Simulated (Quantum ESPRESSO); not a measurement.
# 2H-MoSe2 on 2H-MoS2, AA' stacking, stepped through the field along the normal, part 2 of 4

Aim: how the results for 2H-MoSe2 on 2H-MoS2, AA' stacking change with the field along the normal.

Quantum ESPRESSO 7.5; plane-wave DFT, PBE, GBRV ultrasoft pseudopotentials.

So far. Step 2 (Relaxing cell and ions of the reference):  The last row is no step: it is a fresh SCF in the final cell with a new plane-wave basis, +0 meV from the row before.

### 3. SCF with pw.x, 0 V/Å

The self-consistent run of this member.

Level of this step: plane-wave DFT, PBE, GBRV ultrasoft pseudopotentials (Quantum ESPRESSO 7.5).

Contents of m0.scf.in:

```
&control
  prefix = 'm0.scf'
  outdir = './out'
  pseudo_dir = './pseudo'
  calculation = 'scf'
  tprnfor = .true.
  tefield = .true.
  dipfield = .true.
/
&system
  ibrav = 0
  nat = 6
  ntyp = 3
  ecutwfc = 40
  ecutrho = 200
  occupations = 'smearing'
  smearing = 'fd'
  degauss = 0.002
  edir = 3
  emaxpos = 0.97
  eopreg = 0.04
  eamp = 0.0
  nbnd = 32
/
&electrons
  conv_thr = 1e-09
  mixing_beta = 0.4
  electron_maxstep = 120
  mixing_mode = 'plain'
/
ATOMIC_SPECIES
  S   32.0600  s_pbe_v1.4.uspp.F.UPF
  Mo  95.9500  mo_pbe_v1.uspp.F.UPF
  Se  78.9710  se_pbe_v1.uspp.F.UPF
CELL_PARAMETERS angstrom
  3.21497119400000 0.00000000000000 0.00000000000000
  -1.60748559700000 2.78424672600000 0.00000000000000
  0.00000000000000 0.00000000000000 26.99366141200000
ATOMIC_POSITIONS crystal
  S   0.333333333300 0.666666666700 0.324026343700
  Mo  0.000000000000 0.000000000000 0.381291358100
  S   0.333333333300 0.666666666700 0.438550597000
  Se  0.000000000000 0.000000000000 0.550817690300
  Mo  0.333333333300 0.666666666700 0.613735220100
  Se  0.000000000000 0.000000000000 0.676660514300
K_POINTS automatic
  12 12 1 0 0 0
```

Command:

```bash
OMP_NUM_THREADS=1 mpirun -n 4 pw.x -nk 4 -in m0.scf.in > m0.scf.out
```

Log:

```text
[banner, memory and clock lines left out]
Program PWSCF v.7.5 starts
[citation notice left out]

[...]
bravais-lattice index     =            0
     lattice parameter (alat)  =       6.0754  a.u.
     unit-cell volume          =    1630.5841 (a.u.)^3
     number of atoms/cell      =            6
     number of atomic types    =            3
     number of electrons       =        52.00
     number of Kohn-Sham states=           32
     kinetic-energy cutoff     =      40.0000  Ry
     charge density cutoff     =     200.0000  Ry
     scf convergence threshold =      1.0E-09
     mixing beta               =       0.4000
     number of iterations used =            8  plain     mixing
     Exchange-correlation= SLA  PW   PBE  PBE
                           (   1   4   3   4   0   0   0)

[...]
PseudoPot. # 1 for S  read from file:
     ./pseudo/s_pbe_v1.4.uspp.F.UPF
     Pseudo is Ultrasoft + core correction, Zval =  6.0
     Generated by new atomic code, or converted to UPF format
     Using radial grid of  907 points,  6 beta functions with:
                l(1) =   0
                l(2) =   0
                l(3) =   1
                l(4) =   1
                l(5) =   2
                l(6) =   2
     Q(r) pseudized with  8 coefficients,  rinner =    1.300   1.300   1.300
                                                       1.300   1.300

     PseudoPot. # 2 for Mo read from file:
     ./pseudo/mo_pbe_v1.uspp.F.UPF
     Pseudo is Ultrasoft + core correction, Zval = 14.0
     Generated by new atomic code, or converted to UPF format
     Using radial grid of  889 points,  6 beta functions with:
                l(1) =   0
                l(2) =   0
                l(3) =   1
                l(4) =   1
                l(5) =   2
                l(6) =   2
     Q(r) pseudized with  6 coefficients,  rinner =    1.000   1.000   1.000
                                                       1.000   1.000

     PseudoPot. # 3 for Se read from file:
     ./pseudo/se_pbe_v1.uspp.F.UPF
     Pseudo is Ultrasoft + core correction, Zval =  6.0
     Generated by new atomic code, or converted to UPF format
     Using radial grid of  877 points,  6 beta functions with:
                l(1) =   0
                l(2) =   0
                l(3) =   1
                l(4) =   1
                l(5) =   2
                l(6) =   2
     Q(r) pseudized with  8 coefficients,  rinner =    1.300   1.300   1.300
                                                       1.300   1.300

     atomic species   valence    mass     pseudopotential
     S                 6.00    32.06000     S ( 1.00)
     Mo               14.00    95.95000     Mo( 1.00)
     Se                6.00    78.97100     Se( 1.00)

     No symmetry found

[...]
number of k points=    74  Fermi-Dirac smearing, width (Ry)=  0.0020
[...]
Dense  grid:    78067 G-vectors     FFT dimensions: (  27,  27, 240)

     Smooth grid:    55801 G-vectors     FFT dimensions: (  25,  25, 216)

     Initial potential from superposition of free atoms

     starting charge      51.9977, renormalised to      52.0000

     negative rho (up, down):  3.184E-03 0.000E+00

     Adding external electric field

     Computed dipole along edir(3) :
        Dipole                0.0004 Ry au,          0.0010 Debye
        Dipole field          0.0000 Ry au,

        Potential amp.       -0.0003 Ry
        Total length         48.9702 bohr

     Starting wfcs are   42 randomized atomic wfcs

     per-process dynamical memory:   121.1 Mb

     Self-consistent Calculation

     iteration #  1     ecut=    40.00 Ry     beta= 0.40
     Davidson diagonalization with overlap
     ethr =  1.00E-02,  avg # of iterations =  2.0

     Threshold (ethr) on eigenvalues was too large:
     Diagonalizing with lowered threshold

     Davidson diagonalization with overlap
     ethr =  6.43E-04,  avg # of iterations =  2.0

     negative rho (up, down):  3.251E-03 0.000E+00

     Adding external electric field

     Computed dipole along edir(3) :
        Dipole               -0.0095 Ry au,         -0.0242 Debye
        Dipole field         -0.0001 Ry au,

        Potential amp.        0.0072 Ry
        Total length         48.9702 bohr

     total energy              =    -414.29473899 Ry
     estimated scf accuracy    <       0.36780226 Ry

     iteration #  2     ecut=    40.00 Ry     beta= 0.40
[...]
negative rho (up, down):  3.230E-03 0.000E+00

[...]
Dipole                0.6326 Ry au,          1.6078 Debye
[...]
total energy              =    -414.01771493 Ry
     estimated scf accuracy    <       4.37219467 Ry

     iteration #  3     ecut=    40.00 Ry     beta= 0.40
[...]
negative rho (up, down):  3.169E-03 0.000E+00

[...]
Dipole               -0.1113 Ry au,         -0.2828 Debye
[...]
total energy              =    -413.72766653 Ry
     estimated scf accuracy    <      30.49832568 Ry

     iteration #  4     ecut=    40.00 Ry     beta= 0.40
[...]
negative rho (up, down):  3.170E-03 0.000E+00

[...]
Dipole                0.0114 Ry au,          0.0290 Debye
[...]
total energy              =    -414.40349540 Ry
     estimated scf accuracy    <       0.08365012 Ry

     iteration #  5     ecut=    40.00 Ry     beta= 0.40
[...]
negative rho (up, down):  3.195E-03 0.000E+00

[...]
Dipole                0.0089 Ry au,          0.0227 Debye
[...]
total energy              =    -414.40935882 Ry
     estimated scf accuracy    <       0.04311072 Ry

     iteration #  6     ecut=    40.00 Ry     beta= 0.40
[...]
negative rho (up, down):  3.216E-03 0.000E+00

[...]
Dipole               -0.0128 Ry au,         -0.0325 Debye
[...]
total energy              =    -414.41288442 Ry
     estimated scf accuracy    <       0.02565281 Ry

[...]
iteration # 16     ecut=    40.00 Ry     beta= 0.40
[...]
negative rho (up, down):  3.255E-03 0.000E+00

[...]
Dipole                0.0114 Ry au,          0.0291 Debye
[...]
total energy              =    -414.41574416 Ry
     estimated scf accuracy    <       0.00000003 Ry

     iteration # 17     ecut=    40.00 Ry     beta= 0.40
[...]
negative rho (up, down):  3.255E-03 0.000E+00

[...]
Dipole                0.0115 Ry au,          0.0293 Debye
[...]
total energy              =    -414.41574417 Ry
     estimated scf accuracy    <       0.00000002 Ry

     iteration # 18     ecut=    40.00 Ry     beta= 0.40
[...]
negative rho (up, down):  3.255E-03 0.000E+00

[...]
Dipole                0.0115 Ry au,          0.0293 Debye
[...]
total energy              =    -414.41574417 Ry
     estimated scf accuracy    <          1.1E-09 Ry

     iteration # 19     ecut=    40.00 Ry     beta= 0.40
[...]
negative rho (up, down):  3.255E-03 0.000E+00

[...]
Dipole                0.0114 Ry au,          0.0290 Debye
[...]
End of self-consistent calculation

          k = 0.0000 0.0000 0.0000 (  6895 PWs)   bands (ev):

   -59.3517 -58.5593 -33.4637 -33.2977 -33.2977 -32.7632 -32.4907 -32.4907
   -12.5150 -12.2671 -11.3701 -11.0738  -4.1518  -3.3461  -1.1402  -1.1402
    -0.5980  -0.0397  -0.0397   0.2451   0.2451   0.5501   1.2778   1.2778
     1.4892   2.2059   4.2389   4.2389   4.5230   4.5230   5.3302   5.3302

          k = 0.0000 0.0962 0.0000 (  6945 PWs)   bands (ev):

   -59.3495 -58.5571 -33.4592 -33.3208 -33.3030 -32.7584 -32.5134 -32.4958
   -12.4157 -12.1628 -11.3104 -11.0325  -4.0390  -3.2226  -1.3587  -1.0375
    -0.8765  -0.1962  -0.1642  -0.0214   0.3515   0.5684   1.1063   1.3138
     1.4929   2.0836   4.1287   4.3179   4.3934   4.4306   5.0219   5.0757

[...]
the Fermi energy is     2.6576 ev

!    total energy              =    -414.41574417 Ry
     estimated scf accuracy    <          8.5E-10 Ry
     smearing contrib. (-TS)   =      -0.00000000 Ry
     internal energy E=F+TS    =    -414.41574417 Ry

     The total energy is F=E-TS. E is the sum of the following terms:
     one-electron contribution =   -3076.32486728 Ry
     hartree contribution      =    1544.59713209 Ry
     xc contribution           =    -115.18235161 Ry
     ewald contribution        =    1232.49434163 Ry
     electric field correction =       0.00000100 Ry

     convergence has been achieved in  19 iterations

     negative rho (up, down):  3.255E-03 0.000E+00

     Forces acting on atoms (cartesian axes, Ry/au):

     atom    1 type  1   force =     0.00000000    0.00000000   -0.00444630
     atom    2 type  2   force =     0.00000002   -0.00000001   -0.00256071
     atom    3 type  1   force =     0.00000000   -0.00000000   -0.00001066
     atom    4 type  3   force =     0.00000001    0.00000000   -0.00005580
     atom    5 type  2   force =    -0.00000002    0.00000002    0.00200747
     atom    6 type  3   force =    -0.00000001   -0.00000001    0.00506600

     Total force =     0.007485     Total SCF correction =     0.000195

[...]
```

The job ended after 3.1 min (4 MPI ranks of Arm Neoverse V1, shared host; peak memory 0.84 GiB).

Numbers from this step:

* free energy: -5638.4134 eV
* Fermi energy: 2.658 eV
* dipole along the normal: 0.006038 e·Å
* valence top, on the run's zero: 2.226 eV
* conduction bottom, on the run's zero: 3.083 eV
* gap by band count: 0.8561 eV

### 4. Electrostatic potential, 0 V/Å

plot_num = 11 writes the bare and Hartree potential, from which vacuum levels or, in a crystal, the mean potential are read.

Contents of m0.pot.in:

```
&inputpp
  prefix = 'm0.scf'
  outdir = './out'
  filplot = 'm0.pot.dat'
  plot_num = 11
/
```

Command:

```bash
OMP_NUM_THREADS=1 mpirun -n 4 pp.x -in m0.pot.in > m0.pot.out
```

Log:

```text
[banner, memory and clock lines left out]
Program POST-PROC v.7.5 starts

          URL

     ./out/m0.scf.save/

     IMPORTANT: XC functional enforced from input :
     Exchange-correlation= PBE
                           (   1   4   3   4   0   0   0)
     Any further DFT definition will be discarded
     Please, verify this is what you really want

     negative rho (up, down):  3.255E-03 0.000E+00

     Adding external electric field

     Computed dipole along edir(3) :
        Dipole                0.0114 Ry au,          0.0290 Debye
        Dipole field          0.0001 Ry au,

        Potential amp.       -0.0086 Ry
        Total length         48.9702 bohr

     Calling punch_plot, plot_num =  11

     Adding external electric field

     Computed dipole along edir(3) :
        Dipole                0.0114 Ry au,          0.0290 Debye
        Dipole field          0.0001 Ry au,

        Potential amp.       -0.0086 Ry
        Total length         48.9702 bohr

     Writing data to file  m0.pot.dat
     Message from routine chdens:
     namelist plot not found or invalid, exiting
```

It took 1.2 s on 4 MPI ranks; peak memory 0.1 GiB.

Numbers from this step:

```
slope of the potential above                                          : 4.25e-5 eV/Å
upper vacuum line continued to the top atoms, over the valence top    : 5.203 eV
slope of the potential below                                          : -2.02e-5 eV/Å
lower vacuum line continued to the bottom atoms, over the valence top : 5.325 eV
vacuum level at the upper face over the valence top of the mesh       : 5.203 eV
vacuum level at the lower face over the valence top of the mesh       : 5.325 eV
```

The potential energy, planar mean oscillates, so the rows of the table below give means over windows of 2.5 Å about each position, cut where the curve ends. Its maxima inside the range that stand out by 2 % of the span (Å: eV): 9.4: -6.40, 11.1: -6.43, 13.3: 4.26, 15.6: -4.98, 17.4: -4.98. Its minima: 8.8: -13.5, 10.3: -26.9, 11.8: -13.6, 14.8: -17.2, 16.5: -26.3, 18.2: -17.2.

Electrostatic potential energy of an electron, with the sawtooth; zero at the highest filled level of the SCF mesh. Table of potential energy, planar mean by z; means over each step:

| z (Å) | potential energy, planar mean (eV) |
| --- | --- |
| 0.0 | 5.32 |
| 2.5 | 5.33 |
| 5.0 | 5.32 |
| 7.5 | 0.916 |
| 10.0 | -14.4 |
| 12.5 | -3.14 |
| 15.0 | -8.89 |
| 17.5 | -14.7 |
| 20.0 | 3.40 |
| 22.5 | 5.20 |
| 25.0 | 5.20 |

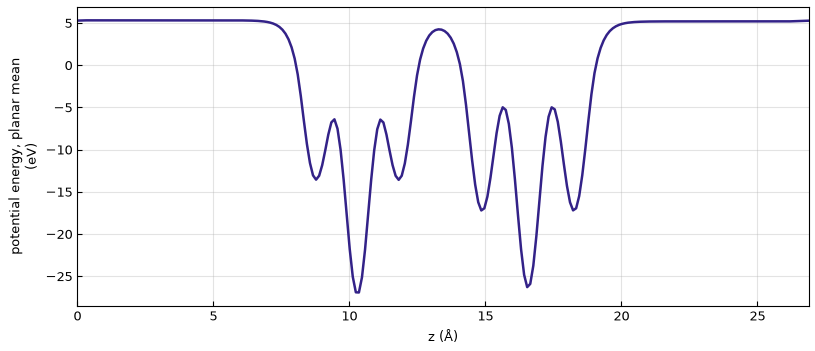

Potential energy, planar mean, plotted against z.

(Continued in part 3 of 4.)

[Logs are printed without paths, hosts, clocks, repeated set-up lines and the standing remarks that a program may print on its own settings, such as how far it seeks lower states.]

[Hosts, paths, dates, database ids (printed as entryN), source tags and the programs' standing remarks are cut or masked in the printed files.]

[Maps of the electrostatic potential energy from the unnamed code leave out the sawtooth potential of an applied field or a dipole correction, so their vacuum need not be flat; planar profiles and work functions include it.]
